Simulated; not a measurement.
## Frequency calculation, with input and output: SiH2O2F2

System: SiH2O2F2.
Method: HF/6-31G*, RHF.

The geometry was optimised with HF/6-31G*. Figures and captions count atoms from 1; the log counts them from 0 in places.

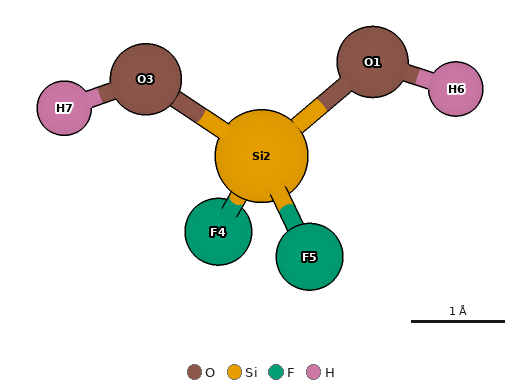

**Figure 1.** The input geometry (ball-and-stick view, seen at a tilt; atoms are numbered from 1 in the order of the input). Bond lengths as drawn: F–Si 1.58 Å, H–O 0.95 Å and O–Si 1.61 Å.

### The input
```yaml
crystal:
  periodic: [false, false, false]
  atoms:
    - {symbol: O, position_ang: [-1.145225, 0.427051, 0.872543]}
    - {symbol: Si, position_ang: [-0.010996, -0.018088, -0.175929]}
    - {symbol: O, position_ang: [1.338437, -0.371923, 0.622663]}
    - {symbol: F, position_ang: [-0.447813, -1.269617, -1.030443]}
    - {symbol: F, position_ang: [0.203983, 1.139318, -1.225466]}
    - {symbol: H, position_ang: [-1.808048, 1.050394, 0.612030]}
    - {symbol: H, position_ang: [1.930862, -1.025135, 0.279003]}
basis:
  gaussian: {orbitals: "6-31G*"}
hamiltonian: {xc: hf}
phonons: {temperatures: {t_min: 298.15, t_max: 298.15, t_step: 1}}
```

Command:
```bash
dft run run.yaml --threads 1 --pin off --max-ram 3480MiB --events-out events.jsonl --progress --plain --runs-dir runs
```

### What the program printed
```
Functional definition: HF
  name "HF"
  exchange = exact_x
  correlation = 0
776 factors; integrals over basis functions are off by at most 2.8e-4 eV
mean field evaluation 1: about -17382.0762 eV, gradient 4.8e1 eV
mean field evaluation 2: about -17382.1298 eV, gradient 4.9e1 eV
mean field evaluation 4: about -17385.9458 eV, gradient 2.3e0 eV
mean field evaluation 8: about -17385.9639 eV, gradient 1.6e-1 eV
mean field -17385.96398214 eV, -638.9223917140 hartree, gradient 1.4e-5 eV, S^2 0.000000; 0 other end points of the search recorded, 0 dependent functions left out
the calculation of the forces begins
reference -17385.96398214 eV, -638.9223917140 hartree; 25, 25 occupied and 58, 58 virtual orbitals, 776 factors
these checks for a lower state are left out or cut short: stability, starts, cluster_reference, orbital_swaps, neighbouring_geometries, increment
776 factors; integrals over basis functions are off by at most 2.8e-4 eV
mean field evaluation 16: about -17385.9638 eV, gradient 2.0e-4 eV
mean field -17385.96382040 eV, -638.9223857703 hartree, gradient 1.3e-6 eV, S^2 0.000000; 0 other end points of the search recorded, 0 dependent functions left out
[... from here on the field's lines of each further geometry are left out, up to the last ...]
the calculation of the forces begins
reference -17385.96395646 eV, -638.9223907703 hartree; 25, 25 occupied and 58, 58 virtual orbitals, 776 factors
these checks for a lower state are left out or cut short: stability, starts, cluster_reference, orbital_swaps, neighbouring_geometries, increment
776 factors; integrals over basis functions are off by at most 2.8e-4 eV
mean field -17385.96395316 eV, -638.9223906491 hartree, gradient 2.3e-6 eV, S^2 0.000000; 0 other end points of the search recorded, 0 dependent functions left out
the calculation of the forces begins
reference -17385.96395316 eV, -638.9223906491 hartree; 25, 25 occupied and 58, 58 virtual orbitals, 776 factors
Total energy: -17385.96398214 eV, -638.9223917140 hartree
Atom 0 at    -1.145225     0.427051     0.872543 Å, force    -0.000540     0.000567    -0.000009 eV/Å
Atom 1 at    -0.010996    -0.018088    -0.175929 Å, force    -0.000031     0.000004    -0.000551 eV/Å
Atom 2 at     1.338437    -0.371923     0.622663 Å, force     0.000487    -0.000513    -0.000035 eV/Å
Atom 3 at    -0.447813    -1.269617    -1.030443 Å, force    -0.000026    -0.000964    -0.000251 eV/Å
Atom 4 at     0.203983     1.139318    -1.225466 Å, force    -0.000075     0.000899    -0.000295 eV/Å
Atom 5 at    -1.808048     1.050394     0.612030 Å, force     0.000828    -0.000474     0.000519 eV/Å
Atom 6 at     1.930862    -1.025135     0.279003 Å, force    -0.000644     0.000481     0.000621 eV/Å
Dipole moment:    -0.009441    -0.004004    -0.080983 e Å
Vibrations: 153.56 177.20 267.30 327.98 385.86 397.74 415.22 832.24 857.71 897.71 1030.07 1063.03 1110.62 4146.89 4148.84 cm⁻¹, zero-point energy 1.005014 eV
```

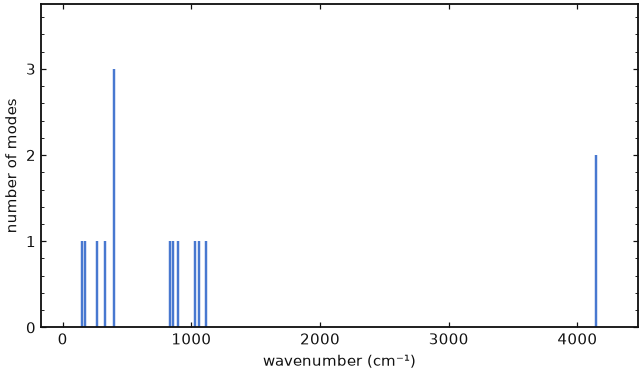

**Figure 2.** Harmonic vibrational wavenumbers from the force constants; neighbouring modes closer than 18 cm⁻¹ are counted in one stick. 15 modes from 154 to 4149 cm⁻¹, none imaginary.

### Summary

| quantity | value |
| --- | --- |
| outcome | converged |
| total energy | −638.922392 hartree |
| basis functions | 83 |
| largest force | 0.001 eV/Å |
| zero-point energy | 0.036934 hartree |
| dipole moment | 0.39 D |
| wavenumbers, lowest and highest | 154 and 4149 cm⁻¹ |
| hardware | 1 thread of Arm Neoverse V1, 24 GiB of memory available, shared host |
| wall time | 45 s |
| peak memory | 0.14 GiB |
